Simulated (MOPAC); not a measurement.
**CH4BF2O− (SMILES [BH3-]OC(F)F): a chain of runs**

Aim: a geometry optimisation (singlet CH4BF2O−, PM7), then vibrational wavenumbers (singlet CH4BF2O−, PM7), then the charge distribution (singlet CH4BF2O−, PM7), then the excited states (singlet CH4BF2O−, INDO/S(10 orbitals)), then the energy (triplet CH4BF2O−, PM7), then a structure relaxation (triplet CH4BF2O−, PM7) of CH4BF2O. 

The calculation is run with MOPAC 23.2.5.

3 further runs of the same task are left out: 1 that didn't finish, 2 set aside as unsound or not needed.

## Step 1: The system as given

CH4BF2O−: 9 atoms, total charge -1, spin state singlet. As SMILES, `[BH3-]OC(F)F`. The shape is that of a GFN2-xTB optimisation. This is one conformer, not always the lowest. The run starts from this shape.

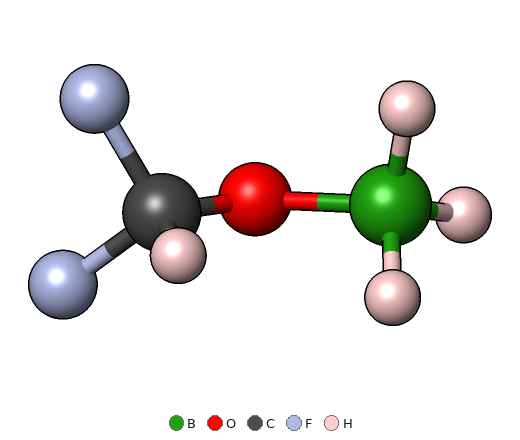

Viewed from a chosen angle; boron green, oxygen red, carbon dark grey, fluorine light blue, hydrogen pink.

## Step 2: A geometry optimisation at PM7 (run 1)

ch4bf2o.mop

```
pm7 gradients bfgs charge=-1 cycles=300 gnorm=0.1 singlet aux(precision=6) threads=1
CH4BF2O optimise
[BH3-]OC(F)F
B     -1.011020 +1    -0.279600 +1    -0.770390 +1
O      0.526640 +1    -0.394540 +1    -0.440420 +1
C      0.912670 +1     0.216040 +1     0.596590 +1
F      1.196080 +1    -0.624150 +1     1.706220 +1
F      2.175630 +1     0.817260 +1     0.431950 +1
H     -1.319740 +1     0.891570 +1    -0.683680 +1
H     -1.120730 +1    -0.692940 +1    -1.888150 +1
H     -1.626060 +1    -0.947350 +1     0.027290 +1
H      0.266520 +1     1.013710 +1     1.020590 +1
```

Started as:

```sh
$ mopac ch4bf2o.mop
```

ch4bf2o.out:

```text
MOPAC v23.2.5
PM7 CALCULATION RESULTS

 *  PM7        - The PM7 Hamiltonian to be used
 *  SINGLET    - SPIN STATE DEFINED AS A SINGLET
 *
 *
 *
 *                 CHARGE ON SYSTEM = -1
 *
 *
 *
 *  BFGS       - USE THE BFGS GEOMETRY OPTIMIZER
 *  THREADS=1  - MULTI-THREADING NOT USED
 *  CYCLES=    - DO A MAXIMUM OF 300 STEPS
 *  GNORM      - EXIT WHEN GRADIENT NORM DROPS BELOW 0.100
 *  AUX        - OUTPUT AUXILIARY INFORMATION
 *  GRADIENTS  - ALL GRADIENTS TO BE PRINTED
pm7 gradients bfgs charge=-1 cycles=300 gnorm=0.1 singlet aux(precision=6) threads=1
 CH4BF2O optimise
 [BH3-]OC(F)F
   ATOM   CHEMICAL          X               Y               Z
  NUMBER   SYMBOL      (ANGSTROMS)     (ANGSTROMS)     (ANGSTROMS)

     1       B         -1.01102000  *  -0.27960000  *  -0.77039000  *
     2       O          0.52664000  *  -0.39454000  *  -0.44042000  *
     3       C          0.91267000  *   0.21604000  *   0.59659000  *
     4       F          1.19608000  *  -0.62415000  *   1.70622000  *
     5       F          2.17563000  *   0.81726000  *   0.43195000  *
     6       H         -1.31974000  *   0.89157000  *  -0.68368000  *
     7       H         -1.12073000  *  -0.69294000  *  -1.88815000  *
     8       H         -1.62606000  *  -0.94735000  *   0.02729000  *
     9       H          0.26652000  *   1.01371000  *   1.02059000  *

          CARTESIAN COORDINATES

    NO.       ATOM           X           Y           Z

     1         B         -1.0110     -0.2796     -0.7704
     2         O          0.5266     -0.3945     -0.4404
     3         C          0.9127      0.2160      0.5966
     4         F          1.1961     -0.6242      1.7062
     5         F          2.1756      0.8173      0.4320
     6         H         -1.3197      0.8916     -0.6837
     7         H         -1.1207     -0.6929     -1.8881
     8         H         -1.6261     -0.9474      0.0273
     9         H          0.2665      1.0137      1.0206

           Empirical Formula: C H4 O B F2  =     9 atoms

      MOLECULAR POINT GROUP   :   C1

 SINGLET STATE CALCULATION

      RHF CALCULATION, NO. OF DOUBLY OCCUPIED LEVELS = 16

          Geometry optimization using BFGS
 CYCLE:     1 TIME:   0.004 TIME LEFT:  2.00D  GRAD.:    58.134 HEAT: -220.8712
 CYCLE:     2 TIME:   0.004 TIME LEFT:  2.00D  GRAD.:    41.942 HEAT: -221.6390
 CYCLE:     3 TIME:   0.004 TIME LEFT:  2.00D  GRAD.:    39.895 HEAT: -221.8837
 CYCLE:     4 TIME:   0.004 TIME LEFT:  2.00D  GRAD.:    34.668 HEAT: -222.1203
 CYCLE:     5 TIME:   0.000 TIME LEFT:  2.00D  GRAD.:     7.767 HEAT: -222.5889
 CYCLE:     6 TIME:   0.004 TIME LEFT:  2.00D  GRAD.:     6.092 HEAT: -222.6213
 CYCLE:     7 TIME:   0.004 TIME LEFT:  2.00D  GRAD.:     2.788 HEAT: -222.6439
 CYCLE:     8 TIME:   0.000 TIME LEFT:  2.00D  GRAD.:     1.876 HEAT: -222.6542
 CYCLE:     9 TIME:   0.008 TIME LEFT:  2.00D  GRAD.:     1.693 HEAT: -222.6586
 CYCLE:    10 TIME:   0.000 TIME LEFT:  2.00D  GRAD.:     1.275 HEAT: -222.6634
 CYCLE:    11 TIME:   0.004 TIME LEFT:  2.00D  GRAD.:     1.193 HEAT: -222.6675
 CYCLE:    12 TIME:   0.004 TIME LEFT:  2.00D  GRAD.:     1.189 HEAT: -222.6716
 CYCLE:    13 TIME:   0.004 TIME LEFT:  2.00D  GRAD.:     0.831 HEAT: -222.6748
 CYCLE:    14 TIME:   0.004 TIME LEFT:  2.00D  GRAD.:     0.576 HEAT: -222.6766
 CYCLE:    15 TIME:   0.004 TIME LEFT:  2.00D  GRAD.:     0.984 HEAT: -222.6782
 CYCLE:    16 TIME:   0.004 TIME LEFT:  2.00D  GRAD.:     2.499 HEAT: -222.6850
 CYCLE:    17 TIME:   0.004 TIME LEFT:  2.00D  GRAD.:     3.090 HEAT: -222.6956
 CYCLE:    18 TIME:   0.004 TIME LEFT:  2.00D  GRAD.:     3.161 HEAT: -222.6972
 CYCLE:    19 TIME:   0.004 TIME LEFT:  2.00D  GRAD.:     0.987 HEAT: -222.7081
 CYCLE:    20 TIME:   0.004 TIME LEFT:  2.00D  GRAD.:     0.627 HEAT: -222.7119
 CYCLE:    21 TIME:   0.004 TIME LEFT:  2.00D  GRAD.:     1.312 HEAT: -222.7195
 CYCLE:    22 TIME:   0.004 TIME LEFT:  2.00D  GRAD.:     1.642 HEAT: -222.7240
 CYCLE:    23 TIME:   0.004 TIME LEFT:  2.00D  GRAD.:     0.852 HEAT: -222.7260
 CYCLE:    24 TIME:   0.008 TIME LEFT:  2.00D  GRAD.:     0.655 HEAT: -222.7288
 CYCLE:    25 TIME:   0.000 TIME LEFT:  2.00D  GRAD.:     0.558 HEAT: -222.7293
 CYCLE:    26 TIME:   0.004 TIME LEFT:  2.00D  GRAD.:     0.631 HEAT: -222.7295
 CYCLE:    27 TIME:   0.004 TIME LEFT:  2.00D  GRAD.:     0.481 HEAT: -222.7300
 CYCLE:    28 TIME:   0.004 TIME LEFT:  2.00D  GRAD.:     0.496 HEAT: -222.7302
 CYCLE:    29 TIME:   0.004 TIME LEFT:  2.00D  GRAD.:     0.595 HEAT: -222.7303
 CYCLE:    30 TIME:   0.000 TIME LEFT:  2.00D  GRAD.:     0.613 HEAT: -222.7307
 CYCLE:    31 TIME:   0.004 TIME LEFT:  2.00D  GRAD.:     0.717 HEAT: -222.7311
 CYCLE:    32 TIME:   0.004 TIME LEFT:  2.00D  GRAD.:     0.859 HEAT: -222.7316
 CYCLE:    33 TIME:   0.004 TIME LEFT:  2.00D  GRAD.:     1.095 HEAT: -222.7326
 CYCLE:    34 TIME:   0.004 TIME LEFT:  2.00D  GRAD.:     1.398 HEAT: -222.7340
 CYCLE:    35 TIME:   0.004 TIME LEFT:  2.00D  GRAD.:     2.733 HEAT: -222.7399
 CYCLE:    36 TIME:   0.004 TIME LEFT:  2.00D  GRAD.:     1.633 HEAT: -222.7433
 CYCLE:    37 TIME:   0.004 TIME LEFT:  2.00D  GRAD.:     0.915 HEAT: -222.7495
 CYCLE:    38 TIME:   0.004 TIME LEFT:  2.00D  GRAD.:     0.755 HEAT: -222.7516
 CYCLE:    39 TIME:   0.004 TIME LEFT:  2.00D  GRAD.:     0.901 HEAT: -222.7535
 CYCLE:    40 TIME:   0.004 TIME LEFT:  2.00D  GRAD.:     0.683 HEAT: -222.7543
 CYCLE:    41 TIME:   0.000 TIME LEFT:  2.00D  GRAD.:     0.442 HEAT: -222.7547
 CYCLE:    42 TIME:   0.004 TIME LEFT:  2.00D  GRAD.:     0.421 HEAT: -222.7550
 CYCLE:    43 TIME:   0.004 TIME LEFT:  2.00D  GRAD.:     0.334 HEAT: -222.7552
 CYCLE:    44 TIME:   0.004 TIME LEFT:  2.00D  GRAD.:     0.524 HEAT: -222.7552
 CYCLE:    45 TIME:   0.004 TIME LEFT:  2.00D  GRAD.:     0.618 HEAT: -222.7552
 CYCLE:    46 TIME:   0.000 TIME LEFT:  2.00D  GRAD.:     0.370 HEAT: -222.7554
 CYCLE:    47 TIME:   0.004 TIME LEFT:  2.00D  GRAD.:     0.267 HEAT: -222.7554
 CYCLE:    48 TIME:   0.004 TIME LEFT:  2.00D  GRAD.:     0.194 HEAT: -222.7555
 CYCLE:    49 TIME:   0.004 TIME LEFT:  2.00D  GRAD.:     0.330 HEAT: -222.7555
 CYCLE:    50 TIME:   0.000 TIME LEFT:  2.00D  GRAD.:     0.417 HEAT: -222.7555
 CYCLE:    51 TIME:   0.004 TIME LEFT:  2.00D  GRAD.:     0.141 HEAT: -222.7556
 CYCLE:    52 TIME:   0.004 TIME LEFT:  2.00D  GRAD.:     0.109 HEAT: -222.7556
 TEST ON GRADIENT SATISFIED
PETERS TEST SATISFIED

 -------------------------------------------------------------------------------
 pm7 gradients bfgs charge=-1 cycles=300 gnorm=0.1 singlet aux(precision=6) threads=1
 CH4BF2O optimise
 [BH3-]OC(F)F

     PETERS TEST WAS SATISFIED IN BFGS OPTIMIZATION
     SCF FIELD WAS ACHIEVED

                              PM7 CALCULATION

          FINAL HEAT OF FORMATION =       -222.75560 KCAL/MOL =    -932.00945 KJ/MOL

          COSMO AREA              =        106.19 SQUARE ANGSTROMS
          COSMO VOLUME            =         89.10 CUBIC ANGSTROMS

          GRADIENT NORM           =          0.09408          =       0.03136 PER ATOM
          IONIZATION POTENTIAL    =          5.217975 EV
          HOMO LUMO ENERGIES (EV) =         -5.218  6.618
          NO. OF FILLED LEVELS    =         16
          MOLECULAR WEIGHT        =         80.8488         POINT GROUP:  Cs

          MOLECULAR DIMENSIONS (Angstroms)

            Atom       Atom       Distance
            H     7    F     4     4.24745
            H     8    F     5     3.07004
            F     4    H     9     1.76662

          SCF CALCULATIONS        =         76

          WALL-CLOCK TIME         =      0.199 SECONDS
          COMPUTATION TIME        =      0.131 SECONDS

       FINAL  POINT  AND  DERIVATIVES

   PARAMETER     ATOM    TYPE            VALUE        GRADIENT
      1          1  B    CARTESIAN X    -0.947433      0.016319  KCAL/ANGSTROM
      2          1  B    CARTESIAN Y    -0.185194     -0.032223  KCAL/ANGSTROM
      3          1  B    CARTESIAN Z    -0.802221     -0.012686  KCAL/ANGSTROM
      4          2  O    CARTESIAN X     0.515960      0.011800  KCAL/ANGSTROM
      5          2  O    CARTESIAN Y    -0.479496     -0.011394  KCAL/ANGSTROM
      6          2  O    CARTESIAN Z    -0.414600     -0.002277  KCAL/ANGSTROM
      7          3  C    CARTESIAN X     0.923596      0.006678  KCAL/ANGSTROM
      8          3  C    CARTESIAN Y     0.229410      0.000418  KCAL/ANGSTROM
      9          3  C    CARTESIAN Z     0.628917     -0.001174  KCAL/ANGSTROM
     10          4  F    CARTESIAN X     1.427865      0.006049  KCAL/ANGSTROM
     11          4  F    CARTESIAN Y    -0.629238     -0.014722  KCAL/ANGSTROM
     12          4  F    CARTESIAN Z     1.561809      0.008273  KCAL/ANGSTROM
     13          5  F    CARTESIAN X     2.073968      0.029206  KCAL/ANGSTROM
     14          5  F    CARTESIAN Y     0.877869      0.007499  KCAL/ANGSTROM
     15          5  F    CARTESIAN Z     0.285384      0.002735  KCAL/ANGSTROM
     16          6  H    CARTESIAN X    -1.178432     -0.013165  KCAL/ANGSTROM
     17          6  H    CARTESIAN Y     0.926622      0.031508  KCAL/ANGSTROM
     18          6  H    CARTESIAN Z    -1.151109     -0.007364  KCAL/ANGSTROM
     19          7  H    CARTESIAN X    -1.228177      0.003773  KCAL/ANGSTROM
     20          7  H    CARTESIAN Y    -0.850721      0.007586  KCAL/ANGSTROM
     21          7  H    CARTESIAN Z    -1.745332     -0.016185  KCAL/ANGSTROM
     22          8  H    CARTESIAN X    -1.765803     -0.040993  KCAL/ANGSTROM
     23          8  H    CARTESIAN Y    -0.470360     -0.010644  KCAL/ANGSTROM
     24          8  H    CARTESIAN Z     0.010394      0.038819  KCAL/ANGSTROM
     25          9  H    CARTESIAN X     0.206923     -0.019667  KCAL/ANGSTROM
     26          9  H    CARTESIAN Y     0.948759      0.021971  KCAL/ANGSTROM
     27          9  H    CARTESIAN Z     1.115332     -0.010144  KCAL/ANGSTROM

   ATOM   CHEMICAL          X               Y               Z
  NUMBER   SYMBOL      (ANGSTROMS)     (ANGSTROMS)     (ANGSTROMS)

     1       B         -0.94743288  *  -0.18519355  *  -0.80222135  *
     2       O          0.51595986  *  -0.47949562  *  -0.41460015  *
     3       C          0.92359648  *   0.22940960  *   0.62891698  *
     4       F          1.42786475  *  -0.62923818  *   1.56180915  *
     5       F          2.07396755  *   0.87786874  *   0.28538372  *
     6       H         -1.17843191  *   0.92662242  *  -1.15110933  *
     7       H         -1.22817704  *  -0.85072121  *  -1.74533206  *
     8       H         -1.76580263  *  -0.47036024  *   0.01039363  *
     9       H          0.20692328  *   0.94875902  *   1.11533177  *

                             CARTESIAN COORDINATES

   1    B       -0.947432880    -0.185193551    -0.802221354
   2    O        0.515959857    -0.479495619    -0.414600150
   3    C        0.923596480     0.229409601     0.628916984
   4    F        1.427864748    -0.629238183     1.561809152
   5    F        2.073967552     0.877868743     0.285383724
   6    H       -1.178431912     0.926622419    -1.151109334
   7    H       -1.228177042    -0.850721210    -1.745332061
   8    H       -1.765802629    -0.470360242     0.010393631
   9    H        0.206923280     0.948759024     1.115331765

           Empirical Formula: C H4 O B F2  =     9 atoms

      MOLECULAR POINT GROUP   :   Cs

                  EIGENVALUES
 -35.84927 -35.41932 -24.49678 -18.63538 -14.05886 -13.09298 -12.75881 -11.17872
 -11.15409 -10.45777 -10.34011  -9.34091  -7.77011  -7.18295  -5.81518  -5.21798
   6.61779   7.57764   7.76701   8.56696   8.91075   8.91945   9.64528  13.94218

              NET ATOMIC CHARGES AND DIPOLE CONTRIBUTIONS

  ATOM NO.   TYPE          CHARGE      No. of ELECS.   s-Pop       p-Pop
    1          B          -0.647094        3.6471     0.60445     3.04264
    2          O          -0.512514        6.5125     1.83440     4.67811
    3          C           0.548811        3.4512     1.14672     2.30447
    4          F          -0.328256        7.3283     1.96988     5.35838
    5          F          -0.328204        7.3282     1.96988     5.35833
    6          H           0.037860        0.9621     0.96214
    7          H           0.075828        0.9242     0.92417
    8          H           0.038080        0.9619     0.96192
    9          H           0.115489        0.8845     0.88451
 DIPOLE           X         Y         Z       TOTAL
 POINT-CHG.     1.975     2.171     3.553     4.609
 HYBRID         0.823    -0.274     0.091     0.872
 SUM            2.797     1.897     3.644     4.970

          ATOMIC ORBITAL ELECTRON POPULATIONS

     Atom    s        px        py        pz
    1  B   0.60445   0.68952   1.19125   1.16188
    2  O   1.83440   1.54163   1.65461   1.48187
    3  C   1.14672   0.76139   0.78007   0.76301
    4  F   1.96988   1.90212   1.75937   1.69689
    5  F   1.96988   1.57260   1.84006   1.94566
    6  H   0.96214
    7  H   0.92417
    8  H   0.96192
    9  H   0.88451

 *                    *
 * JOB ENDED NORMALLY *
 *                    *

 TOTAL JOB TIME:             0.20 SECONDS

 == MOPAC DONE ==
```

It took 0.22 s on 1 thread of Arm Neoverse N1, shared host.

The path in brief:

```csv
step,energy from the first frame kept (eV),largest force (eV/Å)
0,0.0000,1.5702
3,-0.0542,0.8085
6,-0.0769,0.0764
9,-0.0777,0.0384
12,-0.0782,0.0195
15,-0.0787,0.0651
18,-0.0797,0.0286
21,-0.0803,0.0357
24,-0.0806,0.0111
27,-0.0806,0.0115
30,-0.0807,0.0177
33,-0.0808,0.0292
36,-0.0814,0.0229
39,-0.0817,0.0197
42,-0.0817,0.0070
45,-0.0817,0.0104
48,-0.0817,0.0074
51,-0.0817,0.0025
```

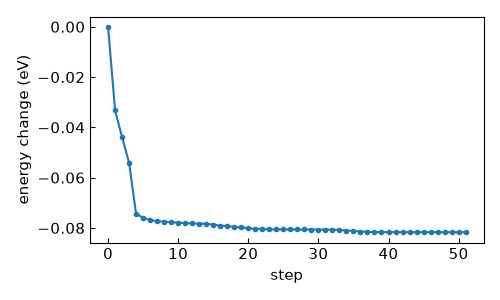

Energy along the run.

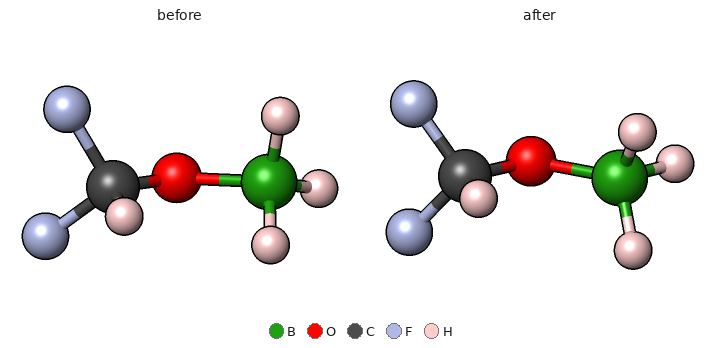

Before and after, at one scale.

After the run. Bond lengths: B1–O2 1.542 Å, O2–C3 1.326 Å, C3–F4 1.364 Å, C3–F5 1.365 Å, B1–H6 1.188 Å, B1–H7 1.188 Å, B1–H8 1.188 Å, C3–H9 1.126 Å. Some angles: B1–O2–C3 112.8°, O2–C3–F4 108.4°, O2–C3–F5 108.4°, F4–C3–F5 99.2°, O2–B1–H6 115.9°, O2–B1–H7 108.5°, O2–B1–H8 115.8°, O2–C3–H9 119.1°, F4–C3–H9 110.0°, F5–C3–H9 110.0°.

## Step 3: Vibrational wavenumbers at PM7 (run 2)

calc.mop

```
PM7 CHARGE=-1 LET THERMO(298,598,100) FORCE AUX(PRECISION=6) THREADS=1
CH4BF2O charge -1

B -0.947433 1 -0.185194 1 -0.802221 1
O 0.515960 1 -0.479496 1 -0.414600 1
C 0.923596 1 0.229410 1 0.628917 1
F 1.427865 1 -0.629238 1 1.561809 1
F 2.073968 1 0.877869 1 0.285384 1
H -1.178432 1 0.926622 1 -1.151109 1
H -1.228177 1 -0.850721 1 -1.745332 1
H -1.765803 1 -0.470360 1 0.010394 1
H 0.206923 1 0.948759 1 1.115332 1
```

Started as:

```sh
$ mopac calc.mop
```

calc.out (excerpt; [...] marks lines left out):

```text
MOPAC v23.2.5
PM7 CALCULATION RESULTS
[...]
           Empirical Formula: C H4 O B F2  =     9 atoms
      MOLECULAR POINT GROUP   :   Cs
[...]
 DIPOLE           X         Y         Z       TOTAL
 POINT-CHG.    -7.203    -0.003    -0.008     7.203
 HYBRID         0.856    -0.167     0.000     0.872
 SUM           -6.347    -0.170    -0.008     6.350
          GRADIENT NORM =   0.15472
[...]
           FORCE CONSTANT IN CARTESIAN COORDINATES (Millidynes/A)
    ATOM   CHEMICAL       X               Y               Z
   NUMBER   SYMBOL  FORCE CONSTANT  FORCE CONSTANT  FORCE CONSTANT
      1       B        5.651025        5.571633        5.346216
      2       O        5.891441        6.937966        0.990010
      3       C        9.129800        9.215695        8.067747
      4       F        3.543762        0.880506        4.866389
      5       F        3.560324        0.877540        4.852793
      6       H        1.077650        0.825108        2.477369
      7       H        0.738483        3.342366        0.235757
      8       H        1.083617        0.833776        2.462734
      9       H        2.022990        2.655565        0.758186
[...]
 * JOB ENDED NORMALLY *
[...]
```

Wall time 0.2 s (1 thread of Arm Neoverse N1, shared host).

(Part 1 of 4 ends here.)
